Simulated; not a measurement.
**BSiNH$_{7}$F: molecular dynamics (part 1 of 5)**

BSiNH$_{7}$F, computed with RKS B3LYP/def2-SVP.

It belongs to a series of runs on one base structure; here: dynamics from the highest image of the converged band.

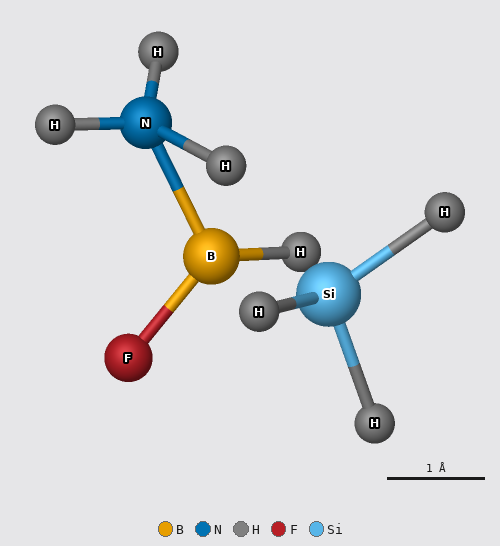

**Figure 1.** The input geometry (ball-and-stick view, seen at a tilt).

### The input
```yaml
crystal:
  periodic: [false, false, false]
  atoms:
    - { symbol: B, position_ang: [0.191372, 0.260235, 0.4652] }
    - { symbol: "N", position_ang: [-0.153233, -0.390571, 1.842164] }
    - { symbol: H, position_ang: [-0.769392, -1.20038, 1.874221] }
    - { symbol: H, position_ang: [0.608653, -0.441426, 2.514957] }
    - { symbol: F, position_ang: [1.522209, 0.297028, 0.172471] }
    - { symbol: H, position_ang: [-0.603615, -0.022739, -0.40444] }
    - { symbol: Si, position_ang: [-0.363497, 2.506623, 0.692419] }
    - { symbol: H, position_ang: [-1.815334, 2.86101, 0.796156] }
    - { symbol: H, position_ang: [0.393076, 3.359895, 1.664584] }
    - { symbol: H, position_ang: [0.092892, 2.865949, -0.682778] }
    - { symbol: H, position_ang: [-0.449432, 0.877375, 1.646946] }
basis:
  gaussian: { orbitals: def2-SVP }
hamiltonian:
  xc: b3lyp
md:
  timestep: 0.5
  n_steps: 104
  ensemble: nve
  temperature: 100.0
  initial_velocities: maxwell_boltzmann
  seed: 6235
```

Run on 2 threads of Intel Xeon @ 2.90GHz (Ice Lake), 12 GiB of memory available, shared host.

Launched with:
```bash
dft run input.yaml --threads 2 --pin off --max-ram 3072MiB --backend cpu --events-out ev --progress --plain --runs-dir out
```

### Log
```
Engine: dft, x86_64-unknown-linux-gnu
Functional definition: B3LYP
  parameter a0 = 0.2
  parameter ax = 0.72
  parameter ac = 0.81
  exchange = (1 - a0 - ax)*slater_x + ax*b88_x + a0*exact_x
  correlation = (1 - ac)*vwn_rpa_c + ac*lyp_c
1026 factors; integrals over basis functions are off by at most 3.3e-4 eV
mean field evaluation 1: about -12864.0844 eV, gradient 5.2e1 eV
mean field evaluation 2: about -12857.5187 eV, gradient 7.5e1 eV
mean field evaluation 4: about -12869.2904 eV, gradient 2.9e0 eV
mean field evaluation 8: about -12869.3381 eV, gradient 8.9e-2 eV
mean field evaluation 16: about -12869.3381 eV, gradient 2.2e-5 eV
mean field -12869.33813813 eV, -472.9394534258 hartree, gradient 2.2e-5 eV, S^2 0.000000; 0 other end points of the search recorded, 0 dependent functions left out
the calculation of the forces begins
reference -12869.33839264 eV, -472.9394627787 hartree; 21, 21 occupied and 74, 74 virtual orbitals, 1026 factors
md step     0: t =     0.00 fs  T =   100.0 K  F+E_penalty+E_count = -12869.33813813 eV  E_kin = 0.116334 eV  conserved = -12869.22180414 eV  (25 SCF iters)
these checks for a lower state are left out or cut short: starts, cluster_reference, orbital_swaps, neighbouring_geometries, increment
1026 factors; integrals over basis functions are off by at most 3.5e-4 eV
mean field -12869.33384788 eV, -472.9392957618 hartree, gradient 2.3e-5 eV, S^2 0.000000; 0 other end points of the search recorded, 0 dependent functions left out
the calculation of the forces begins
reference -12869.33410287 eV, -472.9393051326 hartree; 21, 21 occupied and 74, 74 virtual orbitals, 1026 factors
md step     1: t =     0.50 fs  T =    96.4 K  F+E_penalty+E_count = -12869.33384788 eV  E_kin = 0.112153 eV  conserved = -12869.22169504 eV  (30 SCF iters)
[... from here on the SCF iterations and repeated set-up lines of each step are left out, up to the last step ...]
md step     2: t =     1.00 fs  T =    86.8 K  F+E_penalty+E_count = -12869.32247399 eV  E_kin = 0.101007 eV  conserved = -12869.22146725 eV  (30 SCF iters)
md step     3: t =     1.50 fs  T =    74.2 K  F+E_penalty+E_count = -12869.30751598 eV  E_kin = 0.086311 eV  conserved = -12869.22120537 eV  (30 SCF iters)
md step     4: t =     2.00 fs  T =    62.0 K  F+E_penalty+E_count = -12869.29307143 eV  E_kin = 0.072086 eV  conserved = -12869.22098503 eV  (24 SCF iters)
md step     5: t =     2.50 fs  T =    53.1 K  F+E_penalty+E_count = -12869.28261277 eV  E_kin = 0.061753 eV  conserved = -12869.22085993 eV  (24 SCF iters)
md step     6: t =     3.00 fs  T =    49.2 K  F+E_penalty+E_count = -12869.27811882 eV  E_kin = 0.057264 eV  conserved = -12869.22085458 eV  (25 SCF iters)
md step     7: t =     3.50 fs  T =    50.5 K  F+E_penalty+E_count = -12869.27968159 eV  E_kin = 0.058720 eV  conserved = -12869.22096156 eV  (24 SCF iters)
md step     8: t =     4.00 fs  T =    55.4 K  F+E_penalty+E_count = -12869.28563814 eV  E_kin = 0.064498 eV  conserved = -12869.22114013 eV  (24 SCF iters)
md step     9: t =     4.50 fs  T =    61.8 K  F+E_penalty+E_count = -12869.29324384 eV  E_kin = 0.071925 eV  conserved = -12869.22131922 eV  (30 SCF iters)
md step    10: t =     5.00 fs  T =    67.4 K  F+E_penalty+E_count = -12869.29980987 eV  E_kin = 0.078397 eV  conserved = -12869.22141329 eV  (30 SCF iters)
md step    11: t =     5.50 fs  T =    71.1 K  F+E_penalty+E_count = -12869.30402004 eV  E_kin = 0.082661 eV  conserved = -12869.22135923 eV  (30 SCF iters)
md step    12: t =     6.00 fs  T =    73.7 K  F+E_penalty+E_count = -12869.30686054 eV  E_kin = 0.085700 eV  conserved = -12869.22116053 eV  (30 SCF iters)
md step    13: t =     6.50 fs  T =    77.9 K  F+E_penalty+E_count = -12869.31150296 eV  E_kin = 0.090596 eV  conserved = -12869.22090729 eV  (30 SCF iters)
md step    14: t =     7.00 fs  T =    86.9 K  F+E_penalty+E_count = -12869.32188668 eV  E_kin = 0.101148 eV  conserved = -12869.22073833 eV  (29 SCF iters)
md step    15: t =     7.50 fs  T =   103.1 K  F+E_penalty+E_count = -12869.34064033 eV  E_kin = 0.119895 eV  conserved = -12869.22074483 eV  (30 SCF iters)
md step    16: t =     8.00 fs  T =   126.2 K  F+E_penalty+E_count = -12869.36772139 eV  E_kin = 0.146818 eV  conserved = -12869.22090377 eV  (29 SCF iters)
md step    17: t =     8.50 fs  T =   154.4 K  F+E_penalty+E_count = -12869.40077107 eV  E_kin = 0.179674 eV  conserved = -12869.22109709 eV  (26 SCF iters)
md step    18: t =     9.00 fs  T =   185.4 K  F+E_penalty+E_count = -12869.43689498 eV  E_kin = 0.215693 eV  conserved = -12869.22120182 eV  (30 SCF iters)
md step    19: t =     9.50 fs  T =   217.8 K  F+E_penalty+E_count = -12869.47454926 eV  E_kin = 0.253378 eV  conserved = -12869.22117169 eV  (29 SCF iters)
md step    20: t =    10.00 fs  T =   252.1 K  F+E_penalty+E_count = -12869.51432950 eV  E_kin = 0.293278 eV  conserved = -12869.22105151 eV  (29 SCF iters)
md step    21: t =    10.50 fs  T =   290.0 K  F+E_penalty+E_count = -12869.55836317 eV  E_kin = 0.337415 eV  conserved = -12869.22094856 eV  (28 SCF iters)
md step    22: t =    11.00 fs  T =   333.3 K  F+E_penalty+E_count = -12869.60873364 eV  E_kin = 0.387748 eV  conserved = -12869.22098579 eV  (29 SCF iters)
md step    23: t =    11.50 fs  T =   382.0 K  F+E_penalty+E_count = -12869.66562984 eV  E_kin = 0.444366 eV  conserved = -12869.22126365 eV  (29 SCF iters)
md step    24: t =    12.00 fs  T =   433.3 K  F+E_penalty+E_count = -12869.72584830 eV  E_kin = 0.504025 eV  conserved = -12869.22182342 eV  (29 SCF iters)
md step    25: t =    12.50 fs  T =   481.0 K  F+E_penalty+E_count = -12869.78222377 eV  E_kin = 0.559615 eV  conserved = -12869.22260868 eV  (29 SCF iters)
md step    26: t =    13.00 fs  T =   516.7 K  F+E_penalty+E_count = -12869.82457714 eV  E_kin = 0.601148 eV  conserved = -12869.22342892 eV  (28 SCF iters)
md step    27: t =    13.50 fs  T =   531.9 K  F+E_penalty+E_count = -12869.84268070 eV  E_kin = 0.618723 eV  conserved = -12869.22395734 eV  (29 SCF iters)
md step    28: t =    14.00 fs  T =   522.0 K  F+E_penalty+E_count = -12869.83113441 eV  E_kin = 0.607310 eV  conserved = -12869.22382481 eV  (29 SCF iters)
md step    29: t =    14.50 fs  T =   491.5 K  F+E_penalty+E_count = -12869.79461548 eV  E_kin = 0.571772 eV  conserved = -12869.22284385 eV  (28 SCF iters)
md step    30: t =    15.00 fs  T =   454.6 K  F+E_penalty+E_count = -12869.75017829 eV  E_kin = 0.528910 eV  conserved = -12869.22126837 eV  (28 SCF iters)
md step    31: t =    15.50 fs  T =   432.5 K  F+E_penalty+E_count = -12869.72297064 eV  E_kin = 0.503131 eV  conserved = -12869.21983916 eV  (29 SCF iters)
md step    32: t =    16.00 fs  T =   443.3 K  F+E_penalty+E_count = -12869.73507976 eV  E_kin = 0.515687 eV  conserved = -12869.21939272 eV  (29 SCF iters)
md step    33: t =    16.50 fs  T =   492.6 K  F+E_penalty+E_count = -12869.79331382 eV  E_kin = 0.573065 eV  conserved = -12869.22024872 eV  (28 SCF iters)
md step    34: t =    17.00 fs  T =   569.6 K  F+E_penalty+E_count = -12869.88460005 eV  E_kin = 0.662650 eV  conserved = -12869.22195005 eV  (28 SCF iters)
md step    35: t =    17.50 fs  T =   652.5 K  F+E_penalty+E_count = -12869.98265722 eV  E_kin = 0.759033 eV  conserved = -12869.22362399 eV  (29 SCF iters)
md step    36: t =    18.00 fs  T =   718.9 K  F+E_penalty+E_count = -12870.06093570 eV  E_kin = 0.836362 eV  conserved = -12869.22457403 eV  (24 SCF iters)
md step    37: t =    18.50 fs  T =   755.4 K  F+E_penalty+E_count = -12870.10334709 eV  E_kin = 0.878759 eV  conserved = -12869.22458819 eV  (29 SCF iters)
md step    38: t =    19.00 fs  T =   760.0 K  F+E_penalty+E_count = -12870.10800251 eV  E_kin = 0.884135 eV  conserved = -12869.22386722 eV  (30 SCF iters)
md step    39: t =    19.50 fs  T =   740.8 K  F+E_penalty+E_count = -12870.08463329 eV  E_kin = 0.861842 eV  conserved = -12869.22279138 eV  (29 SCF iters)
md step    40: t =    20.00 fs  T =   711.1 K  F+E_penalty+E_count = -12870.04899652 eV  E_kin = 0.827273 eV  conserved = -12869.22172397 eV  (29 SCF iters)
md step    41: t =    20.50 fs  T =   684.5 K  F+E_penalty+E_count = -12870.01725976 eV  E_kin = 0.796347 eV  conserved = -12869.22091270 eV  (29 SCF iters)
md step    42: t =    21.00 fs  T =   671.8 K  F+E_penalty+E_count = -12870.00198496 eV  E_kin = 0.781513 eV  conserved = -12869.22047149 eV  (29 SCF iters)
md step    43: t =    21.50 fs  T =   678.9 K  F+E_penalty+E_count = -12870.01014083 eV  E_kin = 0.789739 eV  conserved = -12869.22040172 eV  (29 SCF iters)
md step    44: t =    22.00 fs  T =   706.8 K  F+E_penalty+E_count = -12870.04288875 eV  E_kin = 0.822259 eV  conserved = -12869.22062971 eV  (29 SCF iters)
md step    45: t =    22.50 fs  T =   752.6 K  F+E_penalty+E_count = -12870.09659914 eV  E_kin = 0.875554 eV  conserved = -12869.22104540 eV  (30 SCF iters)
md step    46: t =    23.00 fs  T =   810.6 K  F+E_penalty+E_count = -12870.16453865 eV  E_kin = 0.943010 eV  conserved = -12869.22152829 eV  (30 SCF iters)
md step    47: t =    23.50 fs  T =   874.1 K  F+E_penalty+E_count = -12870.23879730 eV  E_kin = 1.016830 eV  conserved = -12869.22196724 eV  (29 SCF iters)
md step    48: t =    24.00 fs  T =   936.8 K  F+E_penalty+E_count = -12870.31209297 eV  E_kin = 1.089810 eV  conserved = -12869.22228295 eV  (30 SCF iters)
md step    49: t =    24.50 fs  T =   994.2 K  F+E_penalty+E_count = -12870.37904448 eV  E_kin = 1.156586 eV  conserved = -12869.22245831 eV  (30 SCF iters)
md step    50: t =    25.00 fs  T =  1043.5 K  F+E_penalty+E_count = -12870.43648336 eV  E_kin = 1.213944 eV  conserved = -12869.22253915 eV  (29 SCF iters)
md step    51: t =    25.50 fs  T =  1083.2 K  F+E_penalty+E_count = -12870.48277791 eV  E_kin = 1.260184 eV  conserved = -12869.22259353 eV  (30 SCF iters)
md step    52: t =    26.00 fs  T =  1112.5 K  F+E_penalty+E_count = -12870.51685197 eV  E_kin = 1.294222 eV  conserved = -12869.22262998 eV  (30 SCF iters)
md step    53: t =    26.50 fs  T =  1130.8 K  F+E_penalty+E_count = -12870.53804667 eV  E_kin = 1.315481 eV  conserved = -12869.22256559 eV  (26 SCF iters)
md step    54: t =    27.00 fs  T =  1139.0 K  F+E_penalty+E_count = -12870.54729285 eV  E_kin = 1.325002 eV  conserved = -12869.22229120 eV  (30 SCF iters)
md step    55: t =    27.50 fs  T =  1140.6 K  F+E_penalty+E_count = -12870.54864852 eV  E_kin = 1.326857 eV  conserved = -12869.22179163 eV  (29 SCF iters)
md step    56: t =    28.00 fs  T =  1141.8 K  F+E_penalty+E_count = -12870.54949341 eV  E_kin = 1.328289 eV  conserved = -12869.22120394 eV  (30 SCF iters)
md step    57: t =    28.50 fs  T =  1149.9 K  F+E_penalty+E_count = -12870.55852841 eV  E_kin = 1.337775 eV  conserved = -12869.22075318 eV  (30 SCF iters)
md step    58: t =    29.00 fs  T =  1170.7 K  F+E_penalty+E_count = -12870.58248146 eV  E_kin = 1.361868 eV  conserved = -12869.22061321 eV  (29 SCF iters)
md step    59: t =    29.50 fs  T =  1205.7 K  F+E_penalty+E_count = -12870.62349751 eV  E_kin = 1.402690 eV  conserved = -12869.22080764 eV  (30 SCF iters)
md step    60: t =    30.00 fs  T =  1252.8 K  F+E_penalty+E_count = -12870.67867056 eV  E_kin = 1.457451 eV  conserved = -12869.22121945 eV  (30 SCF iters)
md step    61: t =    30.50 fs  T =  1306.6 K  F+E_penalty+E_count = -12870.74164612 eV  E_kin = 1.519963 eV  conserved = -12869.22168268 eV  (31 SCF iters)
md step    62: t =    31.00 fs  T =  1360.7 K  F+E_penalty+E_count = -12870.80504133 eV  E_kin = 1.582971 eV  conserved = -12869.22207040 eV  (29 SCF iters)
md step    63: t =    31.50 fs  T =  1409.8 K  F+E_penalty+E_count = -12870.86241283 eV  E_kin = 1.640090 eV  conserved = -12869.22232301 eV  (29 SCF iters)
md step    64: t =    32.00 fs  T =  1450.0 K  F+E_penalty+E_count = -12870.90929651 eV  E_kin = 1.686870 eV  conserved = -12869.22242673 eV  (30 SCF iters)
md step    65: t =    32.50 fs  T =  1479.5 K  F+E_penalty+E_count = -12870.94357644 eV  E_kin = 1.721198 eV  conserved = -12869.22237883 eV  (29 SCF iters)
md step    66: t =    33.00 fs  T =  1498.7 K  F+E_penalty+E_count = -12870.96563207 eV  E_kin = 1.743457 eV  conserved = -12869.22217536 eV  (30 SCF iters)
md step    67: t =    33.50 fs  T =  1509.9 K  F+E_penalty+E_count = -12870.97839536 eV  E_kin = 1.756558 eV  conserved = -12869.22183738 eV  (30 SCF iters)
md step    68: t =    34.00 fs  T =  1517.7 K  F+E_penalty+E_count = -12870.98698756 eV  E_kin = 1.765551 eV  conserved = -12869.22143678 eV  (30 SCF iters)
md step    69: t =    34.50 fs  T =  1527.0 K  F+E_penalty+E_count = -12870.99754985 eV  E_kin = 1.776454 eV  conserved = -12869.22109618 eV  (30 SCF iters)
md step    70: t =    35.00 fs  T =  1542.5 K  F+E_penalty+E_count = -12871.01535107 eV  E_kin = 1.794419 eV  conserved = -12869.22093247 eV  (29 SCF iters)
md step    71: t =    35.50 fs  T =  1566.2 K  F+E_penalty+E_count = -12871.04301490 eV  E_kin = 1.822029 eV  conserved = -12869.22098605 eV  (25 SCF iters)
md step    72: t =    36.00 fs  T =  1597.7 K  F+E_penalty+E_count = -12871.07989959 eV  E_kin = 1.858701 eV  conserved = -12869.22119855 eV  (30 SCF iters)
md step    73: t =    36.50 fs  T =  1634.5 K  F+E_penalty+E_count = -12871.12295035 eV  E_kin = 1.901491 eV  conserved = -12869.22145894 eV  (30 SCF iters)
md step    74: t =    37.00 fs  T =  1673.3 K  F+E_penalty+E_count = -12871.16834614 eV  E_kin = 1.946669 eV  conserved = -12869.22167700 eV  (30 SCF iters)
md step    75: t =    37.50 fs  T =  1711.5 K  F+E_penalty+E_count = -12871.21288741 eV  E_kin = 1.991066 eV  conserved = -12869.22182144 eV  (30 SCF iters)
md step    76: t =    38.00 fs  T =  1747.2 K  F+E_penalty+E_count = -12871.25451630 eV  E_kin = 2.032601 eV  conserved = -12869.22191512 eV  (30 SCF iters)
md step    77: t =    38.50 fs  T =  1779.4 K  F+E_penalty+E_count = -12871.29200480 eV  E_kin = 2.069998 eV  conserved = -12869.22200690 eV  (29 SCF iters)
md step    78: t =    39.00 fs  T =  1806.9 K  F+E_penalty+E_count = -12871.32422751 eV  E_kin = 2.102086 eV  conserved = -12869.22214126 eV  (30 SCF iters)
md step    79: t =    39.50 fs  T =  1828.5 K  F+E_penalty+E_count = -12871.34949370 eV  E_kin = 2.127162 eV  conserved = -12869.22233174 eV  (30 SCF iters)
md step    80: t =    40.00 fs  T =  1841.9 K  F+E_penalty+E_count = -12871.36532555 eV  E_kin = 2.142776 eV  conserved = -12869.22254968 eV  (30 SCF iters)
md step    81: t =    40.50 fs  T =  1844.8 K  F+E_penalty+E_count = -12871.36889772 eV  E_kin = 2.146177 eV  conserved = -12869.22272095 eV  (30 SCF iters)
md step    82: t =    41.00 fs  T =  1835.6 K  F+E_penalty+E_count = -12871.35816192 eV  E_kin = 2.135420 eV  conserved = -12869.22274217 eV  (30 SCF iters)
md step    83: t =    41.50 fs  T =  1814.5 K  F+E_penalty+E_count = -12871.33337458 eV  E_kin = 2.110850 eV  conserved = -12869.22252432 eV  (30 SCF iters)
md step    84: t =    42.00 fs  T =  1784.8 K  F+E_penalty+E_count = -12871.29837285 eV  E_kin = 2.076322 eV  conserved = -12869.22205079 eV  (30 SCF iters)
md step    85: t =    42.50 fs  T =  1753.0 K  F+E_penalty+E_count = -12871.26072758 eV  E_kin = 2.039303 eV  conserved = -12869.22142471 eV  (30 SCF iters)
md step    86: t =    43.00 fs  T =  1727.1 K  F+E_penalty+E_count = -12871.23011669 eV  E_kin = 2.009257 eV  conserved = -12869.22085947 eV  (29 SCF iters)
md step    87: t =    43.50 fs  T =  1714.5 K  F+E_penalty+E_count = -12871.21509780 eV  E_kin = 1.994505 eV  conserved = -12869.22059255 eV  (29 SCF iters)
md step    88: t =    44.00 fs  T =  1718.2 K  F+E_penalty+E_count = -12871.21956836 eV  E_kin = 1.998809 eV  conserved = -12869.22075924 eV  (26 SCF iters)
md step    89: t =    44.50 fs  T =  1735.9 K  F+E_penalty+E_count = -12871.24076773 eV  E_kin = 2.019461 eV  conserved = -12869.22130723 eV  (29 SCF iters)
md step    90: t =    45.00 fs  T =  1760.5 K  F+E_penalty+E_count = -12871.27005312 eV  E_kin = 2.048033 eV  conserved = -12869.22202024 eV  (29 SCF iters)
md step    91: t =    45.50 fs  T =  1782.4 K  F+E_penalty+E_count = -12871.29612559 eV  E_kin = 2.073492 eV  conserved = -12869.22263393 eV  (29 SCF iters)
md step    92: t =    46.00 fs  T =  1793.2 K  F+E_penalty+E_count = -12871.30904693 eV  E_kin = 2.086089 eV  conserved = -12869.22295754 eV  (29 SCF iters)
md step    93: t =    46.50 fs  T =  1788.2 K  F+E_penalty+E_count = -12871.30323341 eV  E_kin = 2.080303 eV  conserved = -12869.22293086 eV  (28 SCF iters)
md step    94: t =    47.00 fs  T =  1767.2 K  F+E_penalty+E_count = -12871.27850798 eV  E_kin = 2.055898 eV  conserved = -12869.22260981 eV  (28 SCF iters)
md step    95: t =    47.50 fs  T =  1734.0 K  F+E_penalty+E_count = -12871.23936052 eV  E_kin = 2.017245 eV  conserved = -12869.22211508 eV  (28 SCF iters)
md step    96: t =    48.00 fs  T =  1694.7 K  F+E_penalty+E_count = -12871.19314731 eV  E_kin = 1.971567 eV  conserved = -12869.22158071 eV  (27 SCF iters)
md step    97: t =    48.50 fs  T =  1656.3 K  F+E_penalty+E_count = -12871.14799654 eV  E_kin = 1.926873 eV  conserved = -12869.22112382 eV  (27 SCF iters)
md step    98: t =    49.00 fs  T =  1624.7 K  F+E_penalty+E_count = -12871.11094951 eV  E_kin = 1.890126 eV  conserved = -12869.22082359 eV  (28 SCF iters)
md step    99: t =    49.50 fs  T =  1604.0 K  F+E_penalty+E_count = -12871.08666514 eV  E_kin = 1.865950 eV  conserved = -12869.22071475 eV  (27 SCF iters)
md step   100: t =    50.00 fs  T =  1595.5 K  F+E_penalty+E_count = -12871.07683997 eV  E_kin = 1.856056 eV  conserved = -12869.22078366 eV  (28 SCF iters)
md step   101: t =    50.50 fs  T =  1598.3 K  F+E_penalty+E_count = -12871.08039796 eV  E_kin = 1.859424 eV  conserved = -12869.22097351 eV  (27 SCF iters)
md step   102: t =    51.00 fs  T =  1610.2 K  F+E_penalty+E_count = -12871.09437147 eV  E_kin = 1.873173 eV  conserved = -12869.22119860 eV  (28 SCF iters)
md step   103: t =    51.50 fs  T =  1627.9 K  F+E_penalty+E_count = -12871.11522875 eV  E_kin = 1.893856 eV  conserved = -12869.22137290 eV  (28 SCF iters)
these checks for a lower state are left out or cut short: starts, cluster_reference, orbital_swaps, neighbouring_geometries, increment
1021 factors; integrals over basis functions are off by at most 7.6e-4 eV
mean field -12871.14019172 eV, -473.0056776736 hartree, gradient 1.9e-5 eV, S^2 0.000000; 0 other end points of the search recorded, 0 dependent functions left out
the calculation of the forces begins
reference -12871.14047200 eV, -473.0056879737 hartree; 21, 21 occupied and 74, 74 virtual orbitals, 1021 factors
1021 factors; integrals over basis functions are off by at most 7.6e-4 eV
mean field evaluation 832: about -12871.1402 eV, gradient 1.2e-3 eV
mean field -12871.14019172 eV, -473.0056776736 hartree, gradient 1.9e-5 eV, S^2 0.000000; 1 other end points of the search recorded, 0 dependent functions left out
the calculation of the forces begins
reference -12871.14047200 eV, -473.0056879737 hartree; 21, 21 occupied and 74, 74 virtual orbitals, 1021 factors
md step   104: t =    52.00 fs  T =  1649.3 K  F+E_penalty+E_count = -12871.14019172 eV  E_kin = 1.918744 eV  conserved = -12869.22144783 eV  (25 SCF iters)
```

Run time: the B3LYP/def2-SVP dynamics run behind this (11 atoms in its input) took 3.9 min on 2 threads of Intel Xeon Platinum 8375C (Ice Lake). The machine was shared, so the time is rough. The program was a development build.
